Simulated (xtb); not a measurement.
## C$_{3}$H$_{5}$Cl: molecular dynamics (part 1 of 2)

C$_{3}$H$_{5}$Cl, multiplicity 3, computed with GFN0-xTB (xtb 6.7.1).

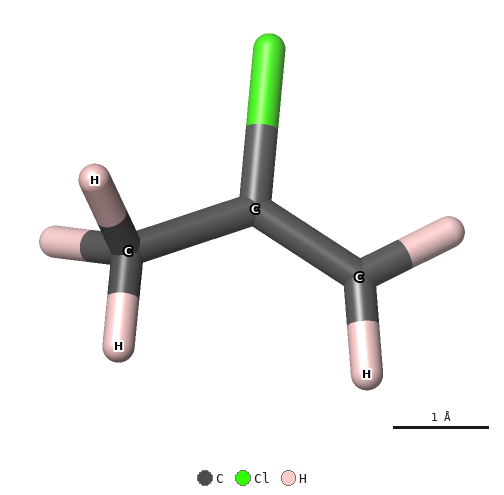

Figure 1. The starting structure (stick view, seen at a tilt). Bond lengths as drawn: C–C 1.31 to 1.46 Å, C–Cl 1.78 Å and C–H 1.08 to 1.13 Å.

### The input
```python
import subprocess
from rdkit import Chem
from rdkit.Chem import AllChem

mol = Chem.AddHs(Chem.MolFromSmiles("C=C(C)Cl"))
AllChem.EmbedMolecule(mol, randomSeed=664)
Chem.MolToXYZFile(mol, "conf.xyz")
run = subprocess.run(["xtb", "conf.xyz", "--input", "xtb.inp", "--chrg", "0", "--uhf", "2", "--md", "--gfn", "0", "--parallel", "1"], capture_output=True, text=True)
print(run.stdout)
```

### File xtb.inp
```
$md
   temp=298.15
   time=1
   step=1
   dump=50
   hmass=1
   shake=0
$end
```

### File conf.xyz
```
9

C      1.389951   -0.052656   -0.090072
C      0.166714    0.381083    0.113486
C     -1.072479   -0.373541   -0.078339
Cl     0.009329    2.057658    0.679922
H      1.661365   -1.035666   -0.430856
H      2.236086    0.632735    0.097582
H     -1.631710   -0.301671    0.896644
H     -0.987999   -1.416782   -0.375687
H     -1.771258    0.108839   -0.812681
```

Launch command:
```bash
python run_xtb.py
```

### The program's output
```
* xtb version 6.7.1
   ID    Z sym.   atoms
    1    6 C      1-3
    2   17 Cl     4
    3    1 H      5-9

           -------------------------------------------------
          |                Calculation Setup                |
           -------------------------------------------------

          program call               : xtb conf.xyz --input xtb.inp --chrg 0 --uhf 2 --md --gfn 0 --parallel 1
          coordinate file            : conf.xyz
          omp threads                :                     1

           -------------------------------------------------
          |                 G F N 0 - x T B                 |
           -------------------------------------------------

      * Hamiltonian:
        H0-scaling (s, p, d)           2.000000    2.486800    2.270000
        zeta-weighting                 1.000000
      * Dispersion:
        s8                             2.850000
        a1                             0.800000
        a2                             4.600000
        s9                             0.000000
      * Repulsion:
        kExp                           1.500000
        rExp                           1.000000
      * Coulomb:
        alpha                          0.000000
        third order                    atomic
        anisotropic                    false
      * Polar bond correction:
        rad-shift                      0.053700
        strength                      -0.012900
        en-exp                         3.484700
        en-scale                       0.509700

          ...................................................
          :                      SETUP                      :
          :.................................................:
          :  # basis functions                  32          :
          :  # atomic orbitals                  31          :
          :  # shells                           19          :
          :  # electrons                        24          :
          :  electronic temp.          300.0000000     K    :
          :  accuracy                    1.0000000          :
          :  -> integral cutoff          0.2500000E+02      :
          :  -> integral neglect         0.1000000E-07      :
          ...................................................
  Checking positiv definite overlap ...  done.

         #    Occupation            Energy/Eh            Energy/eV
      -------------------------------------------------------------
         1        2.0000           -0.9714471             -26.4344
       ...           ...                  ...                  ...
         7        2.0000           -0.5313584             -14.4590
         8        2.0000           -0.4987243             -13.5710
         9        2.0000           -0.4866525             -13.2425
        10        2.0000           -0.4693300             -12.7711
        11        2.0000           -0.4422678             -12.0347
        12        1.0000           -0.4209307             -11.4541
        13        1.0000           -0.2480686              -6.7503 (HOMO)
        14        0.0000           -0.2202879              -5.9943 (LUMO)
        15                         -0.1499942              -4.0815
        16                         -0.1292590              -3.5173
        17                         -0.0995329              -2.7084
        18                         -0.0905080              -2.4628
       ...                                ...                  ...
        31                          0.5735088              15.6060
      -------------------------------------------------------------
                  HL-Gap            0.0277807 Eh            0.7560 eV
             Fermi-level            0.0000000 Eh            0.0000 eV

 EHT (total)                   0 d,  0 h,  0 min,  0.002 sec
 EHT setup                      ...        0 min,  0.000 sec (  4.236%)
 Coordination number            ...        0 min,  0.000 sec (  1.517%)
 EEQ model density              ...        0 min,  0.000 sec (  1.097%)
 D4 Dispersion                  ...        0 min,  0.000 sec (  4.760%)
 Integral evaluation            ...        0 min,  0.001 sec ( 27.491%)
 Cholesky factorization         ...        0 min,  0.000 sec (  1.582%)
 Zeroth order Hamiltonian       ...        0 min,  0.000 sec ( 10.688%)
 Gradient calculation           ...        0 min,  0.001 sec ( 39.894%)

         :::::::::::::::::::::::::::::::::::::::::::::::::::::
         ::                     SUMMARY                     ::
         :::::::::::::::::::::::::::::::::::::::::::::::::::::
         :: total energy             -13.201897407221 Eh    ::
         :: gradient norm              0.276287485784 Eh/a0 ::
         :: HOMO-LUMO gap              0.755950302812 eV    ::
         ::.................................................::
         :: H0 energy                -13.340005416511 Eh    ::
         :: repulsion energy           0.163035447080 Eh    ::
         :: electrostat energy        -0.022873913212 Eh    ::
         :: -> Gsolv                   0.000000000000 Eh    ::
         ::    -> Gsasa                0.000000000000 Eh    ::
         ::    -> Gshift               0.000000000000 Eh    ::
         :: dispersion energy         -0.002053524578 Eh    ::
         :: short-range corr.          0.000000000000 Eh    ::
         :: add. restraining           0.000000000000 Eh    ::
         :: total charge              -0.000000000000 e     ::
         :::::::::::::::::::::::::::::::::::::::::::::::::::::

           -------------------------------------------------
          |                Property Printout                |
           -------------------------------------------------

    * Orbital Energies and Occupations

         #    Occupation            Energy/Eh            Energy/eV
      -------------------------------------------------------------
         1        2.0000           -0.9714471             -26.4344
         2        2.0000           -0.6371620             -17.3381
         3        2.0000           -0.6237833             -16.9740
         4        2.0000           -0.5845586             -15.9067
         5        2.0000           -0.5522387             -15.0272
         6        2.0000           -0.5379803             -14.6392
         7        2.0000           -0.5313584             -14.4590
         8        2.0000           -0.4987243             -13.5710
         9        2.0000           -0.4866525             -13.2425
        10        2.0000           -0.4693300             -12.7711
        11        2.0000           -0.4422678             -12.0347
        12        1.0000           -0.4209307             -11.4541
        13        1.0000           -0.2480686              -6.7503 (HOMO)
        14        0.0000           -0.2202879              -5.9943 (LUMO)
        15                         -0.1499942              -4.0815
        16                         -0.1292590              -3.5173
        17                         -0.0995329              -2.7084
        18                         -0.0905080              -2.4628
        19                         -0.0829218              -2.2564
        20                         -0.0627563              -1.7077
        21                         -0.0615803              -1.6757
        22                         -0.0598141              -1.6276
        23                         -0.0419362              -1.1411
        24                          0.0989338               2.6921
       ...                                ...                  ...
        31                          0.5735088              15.6060
      -------------------------------------------------------------
                  HL-Gap            0.0277807 Eh            0.7560 eV
             Fermi-level            0.0000000 Eh            0.0000 eV

     #   Z          covCN         q      C6AA      α(0)
     1   6 C        2.900    -0.367    40.698    10.427
     2   6 C        2.847     0.195    25.175     8.197
     3   6 C        3.764    -0.346    31.147     8.051
     4  17 Cl       0.972    -0.215   103.907    15.582
     5   1 H        0.926     0.159     1.331     1.804
     6   1 H        0.922     0.176     1.227     1.732
     7   1 H        0.918     0.136     1.490     1.909
     8   1 H        0.925     0.128     1.548     1.946
     9   1 H        0.919     0.134     1.508     1.921

 Mol. C6AA /au·bohr⁶  :       1095.789841
 Mol. C8AA /au·bohr⁸  :      31589.995779
 Mol. α(0) /au        :         51.569116

Wiberg/Mayer (AO) data.
largest (>0.10) Wiberg bond orders for each atom

 ---------------------------------------------------------------------------
     #   Z sym  total        # sym  WBO       # sym  WBO       # sym  WBO
 ---------------------------------------------------------------------------
     1   6 C    3.262 --     2 C    1.108     6 H    0.972     5 H    0.970
                             4 Cl   0.196
     2   6 C    3.471 --     4 Cl   1.275     1 C    1.108     3 C    1.048
     3   6 C    3.976 --     2 C    1.048     8 H    0.974     7 H    0.951
                             9 H    0.949
     4  17 Cl   1.581 --     2 C    1.275     1 C    0.196
     5   1 H    0.986 --     1 C    0.970
     6   1 H    0.993 --     1 C    0.972
     7   1 H    0.998 --     3 C    0.951
     8   1 H    0.979 --     3 C    0.974
     9   1 H    0.997 --     3 C    0.949
 ---------------------------------------------------------------------------

Topologies differ in total number of bonds
Writing topology from bond orders to xtbtopo.mol

 dipole moment from electron density (au)
     X       Y       Z
  -0.4027   0.4930   0.1851  total (Debye):    1.685

           -------------------------------------------------
          | TOTAL ENERGY              -13.201897407221 Eh   |
          | GRADIENT NORM               0.276287485784 Eh/α |
          | HOMO-LUMO GAP               0.755950302812 eV   |
           -------------------------------------------------
           -------------------------------------------------
          |               Molecular Dynamics                |
           -------------------------------------------------
 trajectories on xtb.trj or xtb.trj.<n>

 MD time /ps        :    1.00
 dt /fs             :    1.00
 SCC accuracy       :    2.00
 temperature /K     :  298.15
 max steps          :  1000
 block length (av.) :  5000
 dumpstep(trj) /fs  :   50.00    50
 dumpstep(coords)/fs: 1000.00  1000
 H atoms mass (amu) :     1
 # deg. of freedom  :    27
 SHAKE off
 Berendsen THERMOSTAT on
         time (ps)    <Epot>      Ekin   <T>   T     Etot
      0    0.00      0.00000   0.0340    0.    0.   -13.16791
    200    0.20    -13.14970   0.0242  944.  567.   -13.17620
    400    0.40    -13.18464   0.0240  882.  562.   -13.18981
    600    0.60    -13.19848   0.0359  844.  839.   -13.19784
    800    0.80    -13.20645   0.0238  806.  557.   -13.20493
 average properties
 Epot               :  -13.211775179324071
 Epot (accurate SCC):  -13.225430280548348
 Ekin               :   3.2786266592742253E-002
 Etot               :  -13.178988912731329
 T                  :   766.89584481259624
 thermostating problem
 normal exit of md()

------------------------------------------------------------------------
------------------------------------------------------------------------
 total:
 *  cpu-time:     0 d,  0 h,  0 min,  1.589 sec
 * ratio c/w:     1.000 speedup
 SCF:
 *  cpu-time:     0 d,  0 h,  0 min,  0.002 sec
 * ratio c/w:     0.999 speedup
 MD:
 *  cpu-time:     0 d,  0 h,  0 min,  1.577 sec
 * ratio c/w:     1.000 speedup
```
